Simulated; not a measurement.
## Geometry relaxation, with input and output: Yb2Tl2S (part 1 of 3)

Yb2Tl2S (slab, 5 atoms in the cell), computed with DFT, PBE, plane waves, PAW.

The run did not end well. The input holds or restrains some coordinates. Forces given for the steps count only the free coordinates. Figures and captions count atoms from 1; the log counts them from 0 in places.

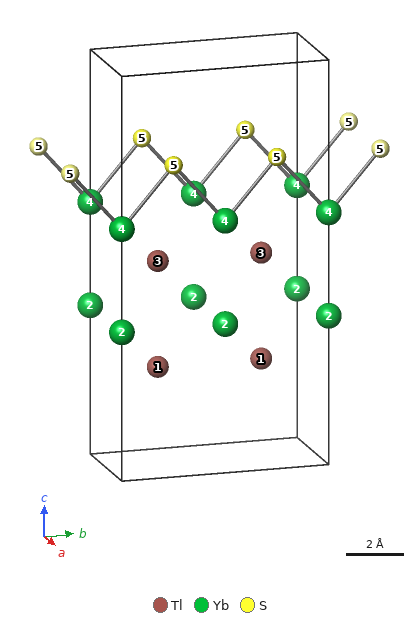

*The structure as given in the input (ball-and-stick view of the 1 × 2 repeat of the cell, with the vacuum cut short, seen slightly off an axis; neighbours outside the cell are drawn fainter; atoms are numbered from 1 in the order of the input). An atom can appear more than once, as a periodic image.*

**Outcome**

```csv
quantity,value
outcome,stopped at the time limit
hardware,"4 threads of Arm Neoverse V1, 24 GiB of memory available, shared host"
wall time,6.7 min (CPU time 26 min)
peak memory,1.5 GiB
```

**Diagnosis**

Settings chosen away from the usual ones: crystal.symmetry set to {"detect": false}; basis.ecutwfc set to 600 eV (from 420). The run was cut off by its time limit, so the output is incomplete.

**The input**
```yaml
crystal:
  lattice:
    - [3.8535582489, 0.0, 0.0]
    - [0.0, 3.8535582489, 0.0]
    - [0.0, 0.0, 24.7803373733]
  atoms:
    - { symbol: Tl, position: [0.5, 0.5, 0.3430138933] }
    - { symbol: Yb, position: [0.0, 0.0, 0.4207682473] }
    - { symbol: Tl, position: [0.5, 0.5, 0.5007178759] }
    - { symbol: Yb, position: [0.0, 0.0, 0.5747145597] }
    - { symbol: S, position: [0.0, 0.5, 0.6634946262] }
  symmetry: { detect: false }
basis:
  ecutwfc: "600 eV"
kpoints:
  mp_grid: { grid: [8, 8, 1] }
hamiltonian:
  xc: pbe
scf:
  occupations: { method: gaussian, width: 0.1 }
output:
  forces: true
  eigenvalues: true
relax:
  adjacent_minimum: "off"
  f_tol: 0.03
  max_steps: 70
  constraints: [{ sites: [0, 1] }]
efield:
  axis: 3
  dipole_correction: true
  ramp_width: 0.04
```

Run as:
```bash
dft run input.yaml --threads 4 --pin off --max-ram 10240MiB --backend cpu --events-out ev --progress --plain --runs-dir out
```

**Log**
```
the start keeps a symmetry that the run doesn't impose, so 3 atoms are moved at random by 1.00e-2 Å, to let the relaxation leave a saddle point. relax.escape_saddle: false keeps them in place
Engine: dft, aarch64-unknown-linux-gnu
Pseudopotentials: kind: paw
Pseudopotential: Tl, paw, valence charge 13, recommended cutoff 420 eV (normal), Tl.paw
Pseudopotential: Yb, paw, valence charge 24, recommended cutoff 420 eV (normal), Yb.paw
Pseudopotential: S, paw, valence charge 6, recommended cutoff 420 eV (normal), S.paw
Functional definition: PBE
  parameter kappa = 0.804
  parameter beta = 0.06672455060314922
  exchange = pbe_x(kappa = kappa, mu = beta*pi^2/3)
  correlation = pbe_c(beta = beta)
Crystal: 5 atoms, lattice volume = 367.986 Å³
Basis set: ecut = 600 eV, 12339 PW (Γ), exchange–correlation on 64×64×400 points (8 copies of the dense FFT grid, shifted against one another)
Bands: 48, of which v1, the nominal top of the filled ones, is band 40 counted from 1 (39 counted from 0)
Symmetry: 1 space group operations
k-points: 34 of 64 (time reversal used)
Non-local potential: Tl, projectors of the file, l = 0: 2, l = 1: 2, l = 2: 2, l = 3: 1
Non-local potential: Yb, projectors of the file, l = 0: 3, l = 1: 2, l = 2: 2, l = 3: 3
Non-local potential: S, projectors of the file, l = 0: 2, l = 1: 2, l = 2: 2
PAW form: soft (Blöchl's): semilocal exchange-correlation on the pseudo side does not see the compensation charge
PAW one-centre angular grid: Tl, 590 points (default); XC on 64 Gauss nodes
PAW one-centre angular grid: Yb, 590 points (default); XC on 64 Gauss nodes
PAW one-centre angular grid: S, 110 points (default); XC on 64 Gauss nodes
Initial density: superposition of atomic densities (neutral atoms: chi_scale 0, normalization atom), corrected by the library's trained network
Initial wavefunctions: pseudopotential atomic-orbital guess
Functional: x = pbe(κ = 0.804, μ = 0.2195149727645171), c = pbe(β = 0.06672455060314922)
SCF iter   1: F=—  HF=-51381.148395 eV  |F-HF|=—  |Δ(HF+E_count)|=         —  Δρ=7.67e-3  dr2=2.78e-1  ethr=1.77e-3  p=-0.243 e·Å  D=-1.19e-1 V/Å  ΔV_dip=2.96 eV  dr2_dipole=2.31e-2  V_vac-E_F(+/−)=6.97/4.01 eV  ⟨swp⟩=7.2  Hψ=6620  notcnv=0
efield: sawtooth ramp at fractional position 0.9834 (placed from the atoms, in the widest stretch of the axis that holds none; the zero of the levels goes with the place), width 0.0400; the density the first Hamiltonian is built on has a dipole p = -0.243 e·Å; the dipole correction subtracts the counter field D = -1.19e-1 V/Å, which shifts the + side's vacuum level by +2.96 eV against the − side's; the planar-averaged density in the ramp window peaks in size at 2.4e-5 e/Å³
preconditioner: auto → LDOS  [metal: Δε(μ)=0.010 eV  Ē_g=9.957 eV  σ=0.100 eV  W_gap=0.05  n_scr=60 (ndim 8)  ℏωp=16.9 eV  f_vac=0.559  D(μ)=8.35/eV (n_scr^D=50)  β→1.0]
SCF iter   2: F=—  HF=-51381.288572 eV  |F-HF|=—  |Δ(HF+E_count)|=   1.40e-1  Δρ=5.12e-2  dr2=1.62e1  ethr=3.48e-4  p=-0.250 e·Å  D=-1.23e-1 V/Å  ΔV_dip=3.05 eV  dr2_dipole=2.31e0  V_vac-E_F(+/−)=6.86/3.81 eV  ⟨swp⟩=2.9  Hψ=3611  notcnv=0  defer=69  recentre
SCF iter   3: F=—  HF=-51381.144339 eV  |F-HF|=—  |Δ(HF+E_count)|=   1.44e-1  Δρ=6.53e-3  dr2=2.37e-1  ethr=3.48e-4  p=-0.245 e·Å  D=-1.20e-1 V/Å  ΔV_dip=2.98 eV  dr2_dipole=2.61e-2  V_vac-E_F(+/−)=6.99/4.00 eV  ⟨swp⟩=2.8  Hψ=3211  notcnv=0  defer=69
SCF iter   4: F=—  HF=-51381.138982 eV  |F-HF|=—  |Δ(HF+E_count)|=   5.36e-3  Δρ=5.95e-3  dr2=1.89e-1  ethr=2.96e-4  p=-0.247 e·Å  D=-1.21e-1 V/Å  ΔV_dip=3.01 eV  dr2_dipole=1.69e-2  V_vac-E_F(+/−)=7.01/4.00 eV  ⟨swp⟩=1.0  Hψ=1904  notcnv=0  defer=8
SCF iter   5: F=—  HF=-51381.133119 eV  |F-HF|=—  |Δ(HF+E_count)|=   5.86e-3  Δρ=4.36e-3  dr2=1.28e-1  ethr=2.37e-4  p=-0.250 e·Å  D=-1.23e-1 V/Å  ΔV_dip=3.04 eV  dr2_dipole=1.49e-2  V_vac-E_F(+/−)=7.03/3.99 eV  ⟨swp⟩=1.0  Hψ=1564  notcnv=0  defer=8
SCF iter   6: F=—  HF=-51381.128632 eV  |F-HF|=—  |Δ(HF+E_count)|=   4.49e-3  Δρ=1.99e-3  dr2=3.72e-2  ethr=1.60e-4  p=-0.251 e·Å  D=-1.23e-1 V/Å  ΔV_dip=3.06 eV  dr2_dipole=4.91e-3  V_vac-E_F(+/−)=7.03/3.97 eV  ⟨swp⟩=1.0  Hψ=1563  notcnv=0  defer=8
SCF iter   7: F=—  HF=-51381.128094 eV  |F-HF|=—  |Δ(HF+E_count)|=   5.38e-4  Δρ=1.42e-3  dr2=2.28e-2  ethr=4.65e-5  p=-0.251 e·Å  D=-1.24e-1 V/Å  ΔV_dip=3.06 eV  dr2_dipole=3.22e-3  V_vac-E_F(+/−)=7.03/3.97 eV  ⟨swp⟩=1.0  Hψ=1563  notcnv=0  defer=8
SCF iter   8: F=—  HF=-51381.128208 eV  |F-HF|=—  |Δ(HF+E_count)|=   1.14e-4  Δρ=1.69e-3  dr2=2.61e-2  ethr=2.85e-5  p=-0.251 e·Å  D=-1.23e-1 V/Å  ΔV_dip=3.06 eV  dr2_dipole=3.61e-3  V_vac-E_F(+/−)=7.03/3.97 eV  ⟨swp⟩=1.0  Hψ=1563  notcnv=0  defer=8
SCF iter   9: F=—  HF=-51381.127594 eV  |F-HF|=—  |Δ(HF+E_count)|=   6.14e-4  Δρ=9.69e-4  dr2=8.38e-3  ethr=2.85e-5  p=-0.251 e·Å  D=-1.23e-1 V/Å  ΔV_dip=3.06 eV  dr2_dipole=1.09e-3  V_vac-E_F(+/−)=7.02/3.96 eV  ⟨swp⟩=1.0  Hψ=1563  notcnv=0  defer=8
SCF iter  10: F=—  HF=-51381.127316 eV  |F-HF|=—  |Δ(HF+E_count)|=   2.78e-4  Δρ=6.74e-4  dr2=2.86e-3  ethr=1.05e-5  p=-0.252 e·Å  D=-1.24e-1 V/Å  ΔV_dip=3.07 eV  dr2_dipole=4.92e-4  V_vac-E_F(+/−)=7.02/3.95 eV  ⟨swp⟩=1.0  Hψ=1569  notcnv=0  defer=8
SCF iter  11: F=—  HF=-51381.127292 eV  |F-HF|=—  |Δ(HF+E_count)|=   2.45e-5  Δρ=5.11e-4  dr2=1.56e-3  ethr=3.58e-6  p=-0.252 e·Å  D=-1.24e-1 V/Å  ΔV_dip=3.07 eV  dr2_dipole=2.11e-4  V_vac-E_F(+/−)=7.02/3.95 eV  ⟨swp⟩=1.0  Hψ=1564  notcnv=0  defer=8
SCF iter  12: F=—  HF=-51381.127309 eV  |F-HF|=—  |Δ(HF+E_count)|=   1.78e-5  Δρ=5.17e-4  dr2=2.07e-3  ethr=1.96e-6  p=-0.252 e·Å  D=-1.24e-1 V/Å  ΔV_dip=3.07 eV  dr2_dipole=3.67e-4  V_vac-E_F(+/−)=7.02/3.95 eV  ⟨swp⟩=1.0  Hψ=1564  notcnv=0  defer=8
SCF iter  13: F=—  HF=-51381.127279 eV  |F-HF|=—  |Δ(HF+E_count)|=   3.02e-5  Δρ=1.14e-4  dr2=9.18e-5  ethr=1.96e-6  p=-0.252 e·Å  D=-1.24e-1 V/Å  ΔV_dip=3.07 eV  dr2_dipole=7.68e-6  V_vac-E_F(+/−)=7.02/3.95 eV  ⟨swp⟩=1.0  Hψ=1563  notcnv=0  defer=8
SCF iter  14: F=—  HF=-51381.127276 eV  |F-HF|=—  |Δ(HF+E_count)|=   3.06e-6  Δρ=6.42e-5  dr2=4.95e-5  ethr=1.15e-7  p=-0.252 e·Å  D=-1.24e-1 V/Å  ΔV_dip=3.07 eV  dr2_dipole=1.29e-5  V_vac-E_F(+/−)=7.02/3.95 eV  ⟨swp⟩=1.8  Hψ=2015  notcnv=0  defer=8
SCF iter  15: F=-51381.127272 eV  HF=-51381.127275 eV  |F-HF|=2.77e-6  |Δ(HF+E_count)|=   1.57e-6  Δρ=3.48e-5  dr2=4.15e-6  ethr=2.81e-8  p=-0.252 e·Å  D=-1.24e-1 V/Å  ΔV_dip=3.07 eV  dr2_dipole=9.03e-10  V_vac-E_F(+/−)=7.02/3.95 eV  ⟨swp⟩=12.5  Hψ=8774  notcnv=0
SCF 1 converged in 15 iterations: F = -51381.127272 eV  dr2 = 4.15e-6
  greatest PAW one-centre occupation: 0.997 electrons in one spin orbital (limit 2), on the Yb atom at site 1 (counted from 0), in its partial waves of l = 0
relax step   1: F+E_penalty+E_count = -51381.12727180 eV  Δ(F+E_penalty+E_count) = +0.000e0 eV  max|allowed force component| = 2.416e0 eV/Å  Δτ_max = 0.0000 Å  (15 SCF iters, dr2 threshold 2.25e-5 eV, accepted)
Initial density: handed on by an earlier stage of this run
Initial wavefunctions: those handed on with the density
SCF iter   1: F=—  HF=-51381.991792 eV  |F-HF|=—  |Δ(HF+E_count)|=         —  Δρ=1.33e-2  dr2=4.19e0  ethr=3.10e-3  p=-0.252 e·Å  D=-1.24e-1 V/Å  ΔV_dip=3.07 eV  dr2_dipole=1.23e0  V_vac-E_F(+/−)=7.10/4.03 eV  ⟨swp⟩=6.2  Hψ=5252  notcnv=0  defer=15
efield: sawtooth ramp at fractional position 0.9834 (handed on by an earlier solve), width 0.0400; the density the first Hamiltonian is built on has a dipole p = -0.252 e·Å; the dipole correction subtracts the counter field D = -1.24e-1 V/Å, which shifts the + side's vacuum level by +3.07 eV against the − side's; the planar-averaged density in the ramp window peaks in size at 7.5e-8 e/Å³
preconditioner: auto → LDOS  [metal: Δε(μ)=0.011 eV  Ē_g=10.032 eV  σ=0.100 eV  W_gap=0.06  n_scr=60 (ndim 8)  ℏωp=16.9 eV  f_vac=0.564  D(μ)=9.44/eV (n_scr^D=60)  β→1.0]
SCF iter   2: F=—  HF=-51381.896882 eV  |F-HF|=—  |Δ(HF+E_count)|=   9.49e-2  Δρ=9.98e-3  dr2=9.15e-1  ethr=3.10e-3  p=-0.233 e·Å  D=-1.15e-1 V/Å  ΔV_dip=2.84 eV  dr2_dipole=2.38e-1  V_vac-E_F(+/−)=6.83/3.99 eV  ⟨swp⟩=3.0  Hψ=2749  notcnv=0  defer=65
SCF iter   3: F=—  HF=-51382.207030 eV  |F-HF|=—  |Δ(HF+E_count)|=   3.10e-1  Δρ=6.26e-2  dr2=2.12e1  ethr=1.14e-3  p=-0.249 e·Å  D=-1.22e-1 V/Å  ΔV_dip=3.03 eV  dr2_dipole=1.98e0  V_vac-E_F(+/−)=6.64/3.61 eV  ⟨swp⟩=2.9  Hψ=3061  notcnv=0  defer=65  recentre
SCF iter   4: F=—  HF=-51381.910604 eV  |F-HF|=—  |Δ(HF+E_count)|=   2.96e-1  Δρ=1.80e-2  dr2=1.83e0  ethr=1.14e-3  p=-0.241 e·Å  D=-1.18e-1 V/Å  ΔV_dip=2.94 eV  dr2_dipole=1.78e-1  V_vac-E_F(+/−)=6.86/3.93 eV  ⟨swp⟩=2.4  Hψ=2355  notcnv=0  defer=63
SCF iter   5: F=—  HF=-51381.880975 eV  |F-HF|=—  |Δ(HF+E_count)|=   2.96e-2  Δρ=1.19e-2  dr2=7.52e-1  ethr=1.14e-3  p=-0.241 e·Å  D=-1.19e-1 V/Å  ΔV_dip=2.94 eV  dr2_dipole=4.66e-2  V_vac-E_F(+/−)=6.87/3.93 eV  ⟨swp⟩=1.5  Hψ=1592  notcnv=0  defer=63
SCF iter   6: F=—  HF=-51381.875494 eV  |F-HF|=—  |Δ(HF+E_count)|=   5.48e-3  Δρ=8.34e-3  dr2=4.00e-1  ethr=9.40e-4  p=-0.242 e·Å  D=-1.19e-1 V/Å  ΔV_dip=2.95 eV  dr2_dipole=2.89e-2  V_vac-E_F(+/−)=6.90/3.96 eV  ⟨swp⟩=1.1  Hψ=1907  notcnv=0  defer=62
SCF iter   7: F=—  HF=-51381.869126 eV  |F-HF|=—  |Δ(HF+E_count)|=   6.37e-3  Δρ=4.46e-3  dr2=1.12e-1  ethr=5.01e-4  p=-0.242 e·Å  D=-1.19e-1 V/Å  ΔV_dip=2.94 eV  dr2_dipole=3.37e-3  V_vac-E_F(+/−)=6.90/3.96 eV  ⟨swp⟩=1.1  Hψ=1570  notcnv=0  defer=62
SCF iter   8: F=—  HF=-51381.868167 eV  |F-HF|=—  |Δ(HF+E_count)|=   9.60e-4  Δρ=3.74e-3  dr2=9.45e-2  ethr=1.39e-4  p=-0.243 e·Å  D=-1.19e-1 V/Å  ΔV_dip=2.96 eV  dr2_dipole=8.25e-3  V_vac-E_F(+/−)=6.92/3.96 eV  ⟨swp⟩=1.0  Hψ=1567  notcnv=0  defer=62
SCF iter   9: F=—  HF=-51381.867235 eV  |F-HF|=—  |Δ(HF+E_count)|=   9.31e-4  Δρ=2.61e-3  dr2=3.93e-2  ethr=1.18e-4  p=-0.244 e·Å  D=-1.20e-1 V/Å  ΔV_dip=2.97 eV  dr2_dipole=5.24e-3  V_vac-E_F(+/−)=6.93/3.96 eV  ⟨swp⟩=1.0  Hψ=1567  notcnv=0  defer=62
SCF iter  10: F=—  HF=-51381.866954 eV  |F-HF|=—  |Δ(HF+E_count)|=   2.81e-4  Δρ=1.92e-3  dr2=1.79e-2  ethr=4.91e-5  p=-0.244 e·Å  D=-1.20e-1 V/Å  ΔV_dip=2.97 eV  dr2_dipole=1.13e-3  V_vac-E_F(+/−)=6.94/3.96 eV  ⟨swp⟩=1.0  Hψ=1567  notcnv=0  defer=62
SCF iter  11: F=—  HF=-51381.866007 eV  |F-HF|=—  |Δ(HF+E_count)|=   9.47e-4  Δρ=1.11e-3  dr2=9.44e-3  ethr=2.24e-5  p=-0.245 e·Å  D=-1.20e-1 V/Å  ΔV_dip=2.98 eV  dr2_dipole=1.72e-3  V_vac-E_F(+/−)=6.96/3.97 eV  ⟨swp⟩=1.0  Hψ=1567  notcnv=0  defer=62
SCF iter  12: F=—  HF=-51381.865776 eV  |F-HF|=—  |Δ(HF+E_count)|=   2.31e-4  Δρ=8.31e-4  dr2=3.51e-3  ethr=1.18e-5  p=-0.245 e·Å  D=-1.20e-1 V/Å  ΔV_dip=2.98 eV  dr2_dipole=3.24e-4  V_vac-E_F(+/−)=6.96/3.97 eV  ⟨swp⟩=1.0  Hψ=1824  notcnv=0  defer=63
SCF iter  13: F=—  HF=-51381.865712 eV  |F-HF|=—  |Δ(HF+E_count)|=   6.48e-5  Δρ=5.28e-4  dr2=1.27e-3  ethr=4.39e-6  p=-0.245 e·Å  D=-1.20e-1 V/Å  ΔV_dip=2.98 eV  dr2_dipole=2.73e-5  V_vac-E_F(+/−)=6.96/3.98 eV  ⟨swp⟩=1.0  Hψ=1627  notcnv=0  defer=62
SCF iter  14: F=—  HF=-51381.865666 eV  |F-HF|=—  |Δ(HF+E_count)|=   4.59e-5  Δρ=8.40e-5  dr2=1.14e-4  ethr=1.59e-6  p=-0.245 e·Å  D=-1.20e-1 V/Å  ΔV_dip=2.98 eV  dr2_dipole=4.48e-5  V_vac-E_F(+/−)=6.95/3.97 eV  ⟨swp⟩=1.0  Hψ=1567  notcnv=0  defer=62
SCF iter  15: F=—  HF=-51381.865669 eV  |F-HF|=—  |Δ(HF+E_count)|=   2.91e-6  Δρ=1.09e-4  dr2=1.26e-4  ethr=1.42e-7  p=-0.245 e·Å  D=-1.20e-1 V/Å  ΔV_dip=2.98 eV  dr2_dipole=3.68e-5  V_vac-E_F(+/−)=6.96/3.97 eV  ⟨swp⟩=1.1  Hψ=1611  notcnv=0  defer=62
SCF iter  16: F=-51381.865654 eV  HF=-51381.865669 eV  |F-HF|=1.46e-5  |Δ(HF+E_count)|=   9.77e-8  Δρ=3.46e-5  dr2=7.30e-6  ethr=1.25e-7  p=-0.245 e·Å  D=-1.20e-1 V/Å  ΔV_dip=2.99 eV  dr2_dipole=1.35e-6  V_vac-E_F(+/−)=6.96/3.97 eV  ⟨swp⟩=13.1  Hψ=8315  notcnv=0
SCF 2 converged in 16 iterations: F = -51381.865654 eV  dr2 = 7.30e-6
  greatest PAW one-centre occupation: 0.997 electrons in one spin orbital (limit 2), on the Yb atom at site 3 (counted from 0), in its partial waves of l = 0
relax step   2: F+E_penalty+E_count = -51381.86565403 eV  Δ(F+E_penalty+E_count) = -7.384e-1 eV  max|allowed force component| = 1.277e0 eV/Å  Δτ_max = 0.1947 Å  (16 SCF iters, dr2 threshold 1.00e-4 eV, accepted)
[... from here on the SCF iterations and repeated set-up lines of each step are left out, up to the last step ...]
SCF 3 converged in 12 iterations: F = -51381.992509 eV  dr2 = 5.87e-6
relax step   3: F+E_penalty+E_count = -51381.99250891 eV  Δ(F+E_penalty+E_count) = -1.269e-1 eV  max|allowed force component| = 5.640e-1 eV/Å  Δτ_max = 0.0870 Å  (12 SCF iters, dr2 threshold 1.00e-4 eV, accepted)
SCF 4 converged in 11 iterations: F = -51382.039115 eV  dr2 = 9.65e-6
relax step   4: F+E_penalty+E_count = -51382.03911505 eV  Δ(F+E_penalty+E_count) = -4.661e-2 eV  max|allowed force component| = 2.406e-1 eV/Å  Δτ_max = 0.1714 Å  (11 SCF iters, dr2 threshold 6.21e-5 eV, accepted)
SCF 5 converged in 9 iterations: F = -51382.126514 eV  dr2 = 4.31e-6
relax step   5: F+E_penalty+E_count = -51382.12651421 eV  Δ(F+E_penalty+E_count) = -8.740e-2 eV  max|allowed force component| = 4.933e-1 eV/Å  Δτ_max = 0.2000 Å  (9 SCF iters, dr2 threshold 1.05e-5 eV, accepted)
SCF 6 converged in 14 iterations: F = -51382.367568 eV  dr2 = 3.02e-5
relax step   6: F+E_penalty+E_count = -51382.36756828 eV  Δ(F+E_penalty+E_count) = -2.411e-1 eV  max|allowed force component| = 7.168e-1 eV/Å  Δτ_max = 0.1950 Å  (14 SCF iters, dr2 threshold 4.43e-5 eV, accepted)
SCF 7 converged in 9 iterations: F = -51382.682451 eV  dr2 = 4.16e-5
relax step   7: F+E_penalty+E_count = -51382.68245149 eV  Δ(F+E_penalty+E_count) = -3.149e-1 eV  max|allowed force component| = 9.110e-1 eV/Å  Δτ_max = 0.1949 Å  (9 SCF iters, dr2 threshold 1.00e-4 eV, accepted)
SCF 8 converged in 12 iterations: F = -51383.082103 eV  dr2 = 1.53e-5
relax step   8: F+E_penalty+E_count = -51383.08210297 eV  Δ(F+E_penalty+E_count) = -3.997e-1 eV  max|allowed force component| = 1.013e0 eV/Å  Δτ_max = 0.1949 Å  (12 SCF iters, dr2 threshold 1.00e-4 eV, accepted)
SCF 9 converged in 14 iterations: F = -51383.485853 eV  dr2 = 3.48e-5
relax step   9: F+E_penalty+E_count = -51383.48585327 eV  Δ(F+E_penalty+E_count) = -4.038e-1 eV  max|allowed force component| = 8.566e-1 eV/Å  Δτ_max = 0.1953 Å  (14 SCF iters, dr2 threshold 1.00e-4 eV, accepted)
iter 1 solved again at ethr=4.04e-4 eV; its pass at ethr=3.10e-3 eV (dr2=3.23e-1 eV) is discarded
```
